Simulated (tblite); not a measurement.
# Geometry relaxation, with input and output: C$_{2}$H$_{12}$Si$_{3}$ (part 1 of 4)

C$_{2}$H$_{12}$Si$_{3}$, SMILES [SiH3]CC([SiH3])[SiH3], computed with GFN2-xTB geometry optimisation, gas phase (tblite 0.8.0).

It belongs to a series of runs on one base structure; here: H on C replaced by CH2SiH3.

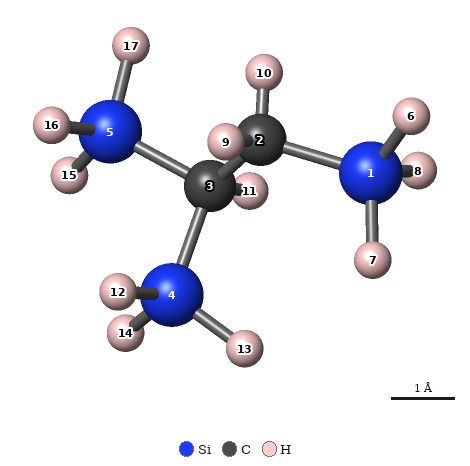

**Figure 1.** The input geometry (ball-and-stick view, seen at a tilt; atoms are numbered from 1 in the order of the input). Bond lengths as drawn: C–C 1.55 Å, C–H 1.11 Å, C–Si 1.87 to 1.90 Å and H–Si 1.48 to 1.49 Å.

## The input
```
{"job": {"kind": "relax", "xc": "GFN2-xTB", "basis": "xTB"}, "charge": 0, "multiplicity": 1}
Si    -2.497800    -0.114400     0.355000
C     -0.714900    -0.582100     0.657400
C      0.338400    -0.178900    -0.404400
Si     0.836900     1.648900    -0.446400
Si     2.003100    -1.038600    -0.205200
H     -3.372900    -0.703100     1.407100
H     -2.650900     1.367300     0.379000
H     -2.923400    -0.618000    -0.967400
H     -0.416600    -0.200500     1.653800
H     -0.715900    -1.681900     0.766800
H     -0.056200    -0.440900    -1.403300
H      1.370600     2.056300     0.883400
H     -0.364300     2.470300    -0.713800
H      1.831900     1.915900    -1.512100
H      2.917200    -0.696200    -1.330700
H      2.626700    -0.691100     1.101700
H      1.781100    -2.500800    -0.230900
```

The first line tells a small driver script what to run in tblite; the rest is the geometry in Å.

Launched with:
```bash
OMP_NUM_THREADS=1 python <driver script> task.json out
```

## Output
```
step      E/eV     max force
  0    -423.55675    1.108
  1    -423.61242    0.446
  2    -423.63354    0.270
  3    -423.64502    0.313
  4    -423.65861    0.347
  5    -423.66989    0.230
  6    -423.67782    0.220
  7    -423.68190    0.141
  8    -423.68458    0.117
  9    -423.68689    0.107
 10    -423.68905    0.120
 11    -423.69117    0.102
 12    -423.69377    0.147
 13    -423.69722    0.175
 14    -423.70096    0.151
 15    -423.70349    0.105
 16    -423.70469    0.079
 17    -423.70556    0.081
 18    -423.70665    0.092
 19    -423.70780    0.109
 20    -423.70877    0.081
 21    -423.70963    0.096
 22    -423.71066    0.110
 23    -423.71189    0.100
 24    -423.71287    0.095
 25    -423.71329    0.049
 26    -423.71346    0.037
 27    -423.71362    0.037
 28    -423.71382    0.044
 29    -423.71398    0.043
 30    -423.71407    0.023
 31    -423.71412    0.020
 32    -423.71418    0.014
 33    -423.71423    0.018
 34    -423.71427    0.014
 35    -423.71430    0.019
 36    -423.71434    0.017
 37    -423.71438    0.014
 38    -423.71441    0.014
 39    -423.71445    0.017
 40    -423.71451    0.024
 41    -423.71458    0.022
 42    -423.71465    0.016
 43    -423.71471    0.018
 44    -423.71476    0.020
 45    -423.71485    0.029
 46    -423.71497    0.029
 47    -423.71508    0.027
 48    -423.71514    0.017
 49    -423.71518    0.015
 50    -423.71521    0.018
 51    -423.71526    0.020
 52    -423.71530    0.015
 53    -423.71533    0.013
 54    -423.71536    0.015
 55    -423.71540    0.016
 56    -423.71545    0.020
 57    -423.71549    0.015
 58    -423.71552    0.010
 59    -423.71553    0.009
```

## Trajectory as extended XYZ (Å, eV, eV/Å), 47 of the 60 frames kept, from step=0 to step=59
```
17
Properties=species:S:1:pos:R:3:forces:R:3 step=0 energy=-423.55675
Si   -2.4978   -0.1144    0.3550   -0.9020   0.6100  -0.2060
C    -0.7149   -0.5821    0.6574    0.9410  -0.3170   0.3850
C     0.3384   -0.1789   -0.4044   -0.4320   0.0520  -0.1290
Si    0.8369    1.6489   -0.4464   -0.3870   0.7270   0.1780
Si    2.0031   -1.0386   -0.2052    0.6010  -0.7260   0.1620
H    -3.3729   -0.7031    1.4071    0.2860   0.1310  -0.2790
H    -2.6509    1.3673    0.3790    0.0050  -0.4210   0.0020
H    -2.9234   -0.6180   -0.9674    0.0450   0.0460   0.1910
H    -0.4166   -0.2005    1.6538    0.0380  -0.1000  -0.4320
H    -0.7159   -1.6819    0.7668    0.1970   0.2150  -0.0630
H    -0.0562   -0.4409   -1.4033    0.0530   0.0570   0.3090
H     1.3706    2.0563    0.8834   -0.0860  -0.1220  -0.3890
H    -0.3643    2.4703   -0.7138    0.2130  -0.0610   0.0100
H     1.8319    1.9159   -1.5121   -0.2170  -0.0920   0.2650
H     2.9172   -0.6962   -1.3307   -0.2680  -0.0790   0.3680
H     2.6267   -0.6911    1.1017   -0.1610  -0.0760  -0.3950
H     1.7811   -2.5008   -0.2309    0.0740   0.1560   0.0250
17
Properties=species:S:1:pos:R:3:forces:R:3 step=1 energy=-423.61242
Si   -2.5107   -0.1057    0.3521   -0.1990   0.2510  -0.0830
C    -0.7015   -0.5867    0.6629    0.1100  -0.0570  -0.0230
C     0.3322   -0.1782   -0.4062    0.1100   0.1180   0.0700
Si    0.8313    1.6593   -0.4439   -0.2860   0.3260   0.1050
Si    2.0116   -1.0490   -0.2029    0.1940  -0.3750   0.0640
H    -3.3688   -0.7012    1.4031    0.1940   0.1000  -0.2010
H    -2.6508    1.3613    0.3790   -0.0310  -0.1840   0.0010
H    -2.9228   -0.6174   -0.9647    0.0060   0.0280   0.1040
H    -0.4160   -0.2019    1.6476    0.1640  -0.0010  -0.1330
H    -0.7130   -1.6789    0.7659    0.2080   0.0130  -0.0300
H    -0.0555   -0.4401   -1.3988   -0.0430   0.0040   0.1320
H     1.3694    2.0546    0.8778   -0.0510  -0.0690  -0.2650
H    -0.3613    2.4694   -0.7137    0.0440   0.0700  -0.0210
H     1.8288    1.9146   -1.5083   -0.2040  -0.0690   0.2420
H     2.9134   -0.6974   -1.3255   -0.1810  -0.0700   0.2820
H     2.6244   -0.6922    1.0961   -0.0930  -0.0610  -0.2690
H     1.7821   -2.4985   -0.2306    0.0580  -0.0250   0.0250
17
Properties=species:S:1:pos:R:3:forces:R:3 step=3 energy=-423.64502
Si   -2.5186   -0.0948    0.3475    0.2930  -0.1070  -0.0300
C    -0.6955   -0.5886    0.6617   -0.1240   0.0930  -0.1110
C     0.3380   -0.1726   -0.4030    0.1770   0.0210   0.0590
Si    0.8169    1.6740   -0.4391   -0.1190  -0.0990  -0.0130
Si    2.0193   -1.0671   -0.1999   -0.2080  -0.0130  -0.0130
H    -3.3588   -0.6961    1.3929    0.0610   0.0320  -0.0560
H    -2.6529    1.3541    0.3790   -0.0600   0.1430  -0.0020
H    -2.9228   -0.6160   -0.9597   -0.0360   0.0030  -0.0210
H    -0.4072   -0.2020    1.6406    0.1440   0.0290  -0.0040
H    -0.7017   -1.6784    0.7641    0.1530  -0.0340  -0.0370
H    -0.0571   -0.4394   -1.3910    0.0030   0.0220   0.0810
H     1.3671    2.0516    0.8650    0.0160   0.0300  -0.0120
H    -0.3612    2.4749   -0.7153   -0.1930   0.2210  -0.0590
H     1.8177    1.9110   -1.4953   -0.1320  -0.0210   0.1380
H     2.9046   -0.7011   -1.3112   -0.0140  -0.0380   0.0820
H     2.6202   -0.6954    1.0829    0.0250  -0.0290  -0.0240
H     1.7850   -2.5022   -0.2292    0.0160  -0.2540   0.0220
17
Properties=species:S:1:pos:R:3:forces:R:3 step=4 energy=-423.65861
Si   -2.5151   -0.0918    0.3439    0.3260  -0.1150  -0.0240
C    -0.6948   -0.5871    0.6583    0.0160   0.0480  -0.0200
C     0.3456   -0.1692   -0.3999    0.0050  -0.0510   0.0110
Si    0.8055    1.6794   -0.4368   -0.1030  -0.1520  -0.0330
Si    2.0176   -1.0776   -0.1986   -0.2700   0.0370  -0.0140
H    -3.3515   -0.6923    1.3857    0.0090  -0.0070   0.0150
H    -2.6558    1.3543    0.3790   -0.0520   0.1840  -0.0080
H    -2.9239   -0.6151   -0.9576   -0.0410  -0.0100  -0.0800
H    -0.3983   -0.2012    1.6362    0.0830   0.0220   0.0040
H    -0.6911   -1.6789    0.7619    0.0990   0.0270  -0.0480
H    -0.0577   -0.4383   -1.3840    0.0440   0.0320   0.0320
H     1.3664    2.0508    0.8577    0.0330   0.0720   0.1020
H    -0.3669    2.4845   -0.7179   -0.2170   0.2130  -0.0520
H     1.8078    1.9085   -1.4841   -0.0570   0.0100   0.0340
H     2.8993   -0.7042   -1.3010    0.0630  -0.0220  -0.0300
H     2.6187   -0.6980    1.0751    0.0670  -0.0190   0.0900
H     1.7871   -2.5117   -0.2278   -0.0040  -0.2710   0.0200
17
Properties=species:S:1:pos:R:3:forces:R:3 step=5 energy=-423.66989
Si   -2.5067   -0.0904    0.3401    0.2230  -0.0410  -0.0190
C    -0.6926   -0.5854    0.6555    0.1530  -0.0150   0.0730
C     0.3517   -0.1671   -0.3971   -0.1450  -0.0790  -0.0320
Si    0.7928    1.6822   -0.4352   -0.1030  -0.0920  -0.0130
Si    2.0117   -1.0872   -0.1974   -0.1970   0.0120   0.0000
H    -3.3446   -0.6890    1.3793   -0.0070  -0.0260   0.0490
H    -2.6593    1.3574    0.3788   -0.0270   0.1320  -0.0170
H    -2.9255   -0.6145   -0.9571   -0.0260  -0.0110  -0.1020
H    -0.3888   -0.2003    1.6321    0.0320   0.0170   0.0200
H    -0.6795   -1.6785    0.7590    0.0470   0.0610  -0.0440
H    -0.0574   -0.4367   -1.3771    0.0560   0.0270  -0.0460
H     1.3662    2.0514    0.8528    0.0180   0.0870   0.1450
H    -0.3758    2.4968   -0.7211   -0.1710   0.1510  -0.0280
H     1.7977    1.9063   -1.4735    0.0040   0.0330  -0.0570
H     2.8956   -0.7075   -1.2922    0.0910  -0.0210  -0.0890
H     2.6184   -0.7007    1.0695    0.0720  -0.0260   0.1390
H     1.7889   -2.5251   -0.2261   -0.0180  -0.2080   0.0200
17
Properties=species:S:1:pos:R:3:forces:R:3 step=6 energy=-423.67782
Si   -2.4966   -0.0895    0.3368    0.0580   0.0330  -0.0120
C    -0.6881   -0.5844    0.6546    0.1800  -0.0500   0.1170
C     0.3538   -0.1667   -0.3954   -0.1780  -0.0520  -0.0620
Si    0.7809    1.6833   -0.4339   -0.0780   0.0180   0.0190
Si    2.0041   -1.0948   -0.1965   -0.0410  -0.0350   0.0140
H    -3.3392   -0.6868    1.3751    0.0130  -0.0220   0.0400
H    -2.6624    1.3617    0.3783    0.0050   0.0410  -0.0260
H    -2.9272   -0.6141   -0.9585    0.0060   0.0030  -0.0790
H    -0.3808   -0.1991    1.6294    0.0140   0.0170   0.0520
H    -0.6697   -1.6772    0.7560    0.0120   0.0420  -0.0220
H    -0.0562   -0.4350   -1.3730    0.0330   0.0070  -0.1200
H     1.3662    2.0535    0.8514   -0.0250   0.0770   0.1160
H    -0.3854    2.5089   -0.7241   -0.0950   0.0700   0.0020
H     1.7900    1.9053   -1.4663    0.0170   0.0410  -0.0960
H     2.8943   -0.7105   -1.2869    0.0640  -0.0390  -0.0810
H     2.6194   -0.7035    1.0675    0.0400  -0.0480   0.1170
H     1.7899   -2.5389   -0.2245   -0.0250  -0.1050   0.0210
17
Properties=species:S:1:pos:R:3:forces:R:3 step=8 energy=-423.68458
Si   -2.4868   -0.0877    0.3341   -0.0660   0.0340   0.0020
C    -0.6793   -0.5853    0.6585    0.0000  -0.0040   0.0420
C     0.3495   -0.1678   -0.3971    0.0060   0.0220  -0.0640
Si    0.7691    1.6856   -0.4319    0.0000   0.0940   0.0180
Si    1.9978   -1.1019   -0.1952    0.0930  -0.0420   0.0090
H    -3.3339   -0.6860    1.3735    0.0510   0.0030  -0.0030
H    -2.6641    1.3664    0.3765    0.0340  -0.0370  -0.0300
H    -2.9275   -0.6133   -0.9628    0.0530   0.0330  -0.0050
H    -0.3734   -0.1972    1.6312    0.0370   0.0090   0.0710
H    -0.6618   -1.6757    0.7533    0.0030  -0.0360   0.0290
H    -0.0546   -0.4339   -1.3768   -0.0180  -0.0120  -0.1150
H     1.3641    2.0586    0.8552   -0.0870   0.0430   0.0210
H    -0.3969    2.5209   -0.7259   -0.0090  -0.0090   0.0310
H     1.7843    1.9065   -1.4653   -0.0450   0.0330  -0.0440
H     2.8957   -0.7153   -1.2862   -0.0050  -0.0720  -0.0100
H     2.6214   -0.7085    1.0711   -0.0230  -0.0800   0.0270
H     1.7894   -2.5534   -0.2221   -0.0240   0.0220   0.0220
17
Properties=species:S:1:pos:R:3:forces:R:3 step=9 energy=-423.68689
Si   -2.4849   -0.0864    0.3333   -0.0460   0.0020   0.0080
C    -0.6761   -0.5858    0.6614   -0.0650   0.0250  -0.0190
C     0.3475   -0.1679   -0.3997    0.0860   0.0340  -0.0410
Si    0.7654    1.6885   -0.4308    0.0250   0.0630  -0.0010
Si    1.9979   -1.1050   -0.1946    0.0710  -0.0150  -0.0020
H    -3.3310   -0.6859    1.3733    0.0490   0.0070  -0.0090
H    -2.6637    1.3673    0.3750    0.0360  -0.0340  -0.0290
H    -2.9262   -0.6122   -0.9648    0.0640   0.0400   0.0170
H    -0.3701   -0.1963    1.6341    0.0410  -0.0060   0.0380
H    -0.6594   -1.6761    0.7531    0.0030  -0.0390   0.0470
H    -0.0544   -0.4338   -1.3819   -0.0230  -0.0060  -0.0540
H     1.3610    2.0619    0.8579   -0.1010   0.0330  -0.0090
H    -0.4012    2.5246   -0.7256    0.0080  -0.0220   0.0360
H     1.7815    1.9081   -1.4669   -0.0720   0.0320  -0.0120
H     2.8965   -0.7189   -1.2869   -0.0180  -0.0790   0.0110
H     2.6217   -0.7123    1.0738   -0.0380  -0.0850  -0.0020
H     1.7884   -2.5579   -0.2207   -0.0220   0.0500   0.0210
17
Properties=species:S:1:pos:R:3:forces:R:3 step=10 energy=-423.68905
Si   -2.4837   -0.0851    0.3327    0.0000  -0.0280   0.0130
C    -0.6736   -0.5858    0.6638   -0.0740   0.0390  -0.0690
C     0.3471   -0.1675   -0.4030    0.1160   0.0290  -0.0060
Si    0.7619    1.6926   -0.4298    0.0330   0.0080  -0.0190
Si    1.9990   -1.1084   -0.1940    0.0170   0.0170  -0.0130
H    -3.3272   -0.6856    1.3729    0.0340   0.0040  -0.0010
H    -2.6627    1.3677    0.3729    0.0340  -0.0170  -0.0260
H    -2.9237   -0.6103   -0.9664    0.0660   0.0400   0.0240
H    -0.3660   -0.1955    1.6374    0.0320  -0.0230  -0.0180
H    -0.6568   -1.6770    0.7539    0.0010  -0.0120   0.0530
H    -0.0545   -0.4338   -1.3875   -0.0120   0.0070   0.0210
H     1.3561    2.0657    0.8603   -0.1030   0.0270  -0.0220
H    -0.4055    2.5282   -0.7246    0.0140  -0.0260   0.0380
H     1.7773    1.9102   -1.4685   -0.0800   0.0360   0.0050
H     2.8970   -0.7240   -1.2874   -0.0130  -0.0780   0.0140
H     2.6213   -0.7178    1.0764   -0.0420  -0.0820  -0.0150
H     1.7870   -2.5615   -0.2189   -0.0210   0.0600   0.0190
17
Properties=species:S:1:pos:R:3:forces:R:3 step=12 energy=-423.69377
Si   -2.4799   -0.0833    0.3316    0.0890  -0.0350   0.0170
C    -0.6696   -0.5842    0.6650    0.0330   0.0150  -0.0830
C     0.3514   -0.1652   -0.4097    0.0300  -0.0070   0.0630
Si    0.7546    1.7013   -0.4287   -0.0010  -0.0950  -0.0290
Si    2.0011   -1.1156   -0.1934   -0.0870   0.0550  -0.0220
H    -3.3167   -0.6849    1.3720   -0.0130  -0.0160   0.0330
H    -2.6585    1.3677    0.3668    0.0260   0.0190  -0.0140
H    -2.9142   -0.6038   -0.9689    0.0480   0.0160  -0.0030
H    -0.3552   -0.1957    1.6411   -0.0110  -0.0340  -0.1280
H    -0.6504   -1.6778    0.7582   -0.0100   0.0700   0.0240
H    -0.0547   -0.4326   -1.3964    0.0350   0.0350   0.1380
H     1.3388    2.0761    0.8641   -0.0770   0.0250  -0.0110
H    -0.4146    2.5349   -0.7203    0.0040  -0.0300   0.0310
H     1.7628    1.9175   -1.4714   -0.0390   0.0550  -0.0110
H     2.8975   -0.7403   -1.2873    0.0280  -0.0570  -0.0140
H     2.6179   -0.7352    1.0810   -0.0260  -0.0550  -0.0010
H     1.7826   -2.5668   -0.2136   -0.0310   0.0380   0.0090
17
Properties=species:S:1:pos:R:3:forces:R:3 step=13 energy=-423.69722
Si   -2.4752   -0.0828    0.3313    0.1020  -0.0110   0.0170
C    -0.6659   -0.5825    0.6635    0.1010  -0.0160  -0.0460
C     0.3560   -0.1634   -0.4131   -0.0510  -0.0240   0.0870
Si    0.7493    1.7056   -0.4287   -0.0320  -0.1160  -0.0190
Si    2.0009   -1.1196   -0.1936   -0.1040   0.0490  -0.0190
H    -3.3088   -0.6847    1.3722   -0.0300  -0.0230   0.0440
H    -2.6544    1.3678    0.3617    0.0230   0.0280  -0.0030
H    -2.9053   -0.5982   -0.9707    0.0330  -0.0060  -0.0260
H    -0.3473   -0.1969    1.6403   -0.0310  -0.0120  -0.1520
H    -0.6459   -1.6767    0.7625   -0.0130   0.0910  -0.0130
H    -0.0539   -0.4308   -1.3993    0.0580   0.0420   0.1600
H     1.3229    2.0846    0.8663   -0.0510   0.0210   0.0000
H    -0.4210    2.5388   -0.7160   -0.0070  -0.0350   0.0220
H     1.7504    1.9246   -1.4740    0.0030   0.0650  -0.0330
H     2.8986   -0.7545   -1.2875    0.0520  -0.0370  -0.0310
H     2.6143   -0.7502    1.0843   -0.0110  -0.0280   0.0130
H     1.7783   -2.5691   -0.2093   -0.0430   0.0130   0.0000
17
Properties=species:S:1:pos:R:3:forces:R:3 step=14 energy=-423.70096
Si   -2.4682   -0.0824    0.3315    0.0730   0.0190   0.0120
C    -0.6605   -0.5807    0.6607    0.1210  -0.0410   0.0080
C     0.3608   -0.1617   -0.4153   -0.1030  -0.0260   0.0910
Si    0.7430    1.7085   -0.4290   -0.0490  -0.0900  -0.0030
Si    1.9992   -1.1230   -0.1942   -0.0710   0.0220  -0.0120
H    -3.3004   -0.6849    1.3733   -0.0300  -0.0210   0.0360
H    -2.6490    1.3683    0.3558    0.0230   0.0250   0.0120
H    -2.8942   -0.5919   -0.9731    0.0200  -0.0260  -0.0370
H    -0.3388   -0.1984    1.6368   -0.0350   0.0310  -0.1230
H    -0.6413   -1.6740    0.7673   -0.0090   0.0680  -0.0560
H    -0.0520   -0.4280   -1.3999    0.0630   0.0350   0.1330
H     1.3035    2.0949    0.8688   -0.0210   0.0100   0.0060
H    -0.4283    2.5421   -0.7103   -0.0220  -0.0450   0.0080
H     1.7363    1.9343   -1.4778    0.0370   0.0670  -0.0440
H     2.9008   -0.7718   -1.2884    0.0610  -0.0180  -0.0340
H     2.6098   -0.7682    1.0883    0.0000   0.0020   0.0180
H     1.7723   -2.5710   -0.2044   -0.0590  -0.0120  -0.0130
17
Properties=species:S:1:pos:R:3:forces:R:3 step=15 energy=-423.70349
Si   -2.4620   -0.0821    0.3321    0.0190   0.0320   0.0030
C    -0.6555   -0.5800    0.6585    0.0670  -0.0410   0.0430
C     0.3630   -0.1607   -0.4152   -0.0800  -0.0130   0.0670
Si    0.7383    1.7087   -0.4294   -0.0350  -0.0310   0.0030
Si    1.9970   -1.1246   -0.1950   -0.0100  -0.0110  -0.0050
H    -3.2951   -0.6855    1.3748   -0.0130  -0.0080   0.0130
H    -2.6445    1.3690    0.3518    0.0240   0.0160   0.0220
H    -2.8857   -0.5879   -0.9753    0.0180  -0.0330  -0.0270
H    -0.3334   -0.1987    1.6323   -0.0180   0.0690  -0.0500
H    -0.6384   -1.6712    0.7698    0.0010   0.0100  -0.0760
H    -0.0497   -0.4254   -1.3979    0.0440   0.0160   0.0690
H     1.2890    2.1023    0.8706   -0.0030  -0.0020   0.0010
H    -0.4335    2.5431   -0.7061   -0.0330  -0.0520  -0.0040
H     1.7269    1.9425   -1.4814    0.0390   0.0570  -0.0300
H     2.9034   -0.7845   -1.2897    0.0480  -0.0070  -0.0180
H     2.6064   -0.7810    1.0913    0.0030   0.0210   0.0100
H     1.7668   -2.5719   -0.2012   -0.0690  -0.0210  -0.0220
17
Properties=species:S:1:pos:R:3:forces:R:3 step=17 energy=-423.70556
Si   -2.4578   -0.0811    0.3327   -0.0320   0.0070  -0.0080
C    -0.6517   -0.5809    0.6586   -0.0490   0.0020   0.0310
C     0.3622   -0.1605   -0.4116    0.0370   0.0110   0.0080
Si    0.7352    1.7071   -0.4300    0.0140   0.0370  -0.0070
Si    1.9954   -1.1254   -0.1958    0.0410  -0.0300   0.0020
H    -3.2930   -0.6861    1.3762    0.0120   0.0120  -0.0200
H    -2.6406    1.3702    0.3509    0.0240   0.0070   0.0260
H    -2.8799   -0.5873   -0.9774    0.0250  -0.0210   0.0080
H    -0.3315   -0.1952    1.6279    0.0070   0.0650   0.0470
H    -0.6371   -1.6700    0.7676    0.0130  -0.0540  -0.0450
H    -0.0465   -0.4234   -1.3933   -0.0010  -0.0120  -0.0130
H     1.2809    2.1059    0.8713    0.0040  -0.0100  -0.0100
H    -0.4379    2.5401   -0.7039   -0.0420  -0.0510  -0.0130
H     1.7236    1.9500   -1.4845    0.0000   0.0330   0.0150
H     2.9072   -0.7918   -1.2912    0.0140  -0.0090   0.0150
H     2.6045   -0.7867    1.0932   -0.0010   0.0220  -0.0100
H     1.7600   -2.5727   -0.2009   -0.0670  -0.0080  -0.0260
17
Properties=species:S:1:pos:R:3:forces:R:3 step=18 energy=-423.70665
Si   -2.4565   -0.0802    0.3328   -0.0340  -0.0120  -0.0110
C    -0.6507   -0.5817    0.6600   -0.0720   0.0280   0.0060
C     0.3621   -0.1603   -0.4091    0.0870   0.0170  -0.0230
Si    0.7337    1.7072   -0.4304    0.0330   0.0470  -0.0120
Si    1.9957   -1.1268   -0.1962    0.0370  -0.0250   0.0040
H    -3.2917   -0.6861    1.3763    0.0140   0.0170  -0.0270
H    -2.6379    1.3712    0.3516    0.0220   0.0050   0.0250
H    -2.8763   -0.5881   -0.9784    0.0260  -0.0120   0.0210
H    -0.3306   -0.1910    1.6269    0.0050   0.0310   0.0690
H    -0.6361   -1.6709    0.7645    0.0150  -0.0470  -0.0100
H    -0.0447   -0.4228   -1.3909   -0.0170  -0.0210  -0.0350
H     1.2775    2.1072    0.8714    0.0070  -0.0090  -0.0110
H    -0.4415    2.5369   -0.7034   -0.0440  -0.0460  -0.0170
H     1.7225    1.9548   -1.4856   -0.0190   0.0220   0.0360
H     2.9098   -0.7954   -1.2916   -0.0010  -0.0110   0.0280
H     2.6037   -0.7884    1.0939   -0.0010   0.0170  -0.0180
H     1.7542   -2.5737   -0.2017   -0.0590   0.0010  -0.0260
```

The GFN2-xTB geometry optimisation behind this (17 atoms in its input) took 0.4 s of wall time on one thread of Arm Neoverse V1, with a peak memory of 0.18 GiB. The host was shared with other jobs.
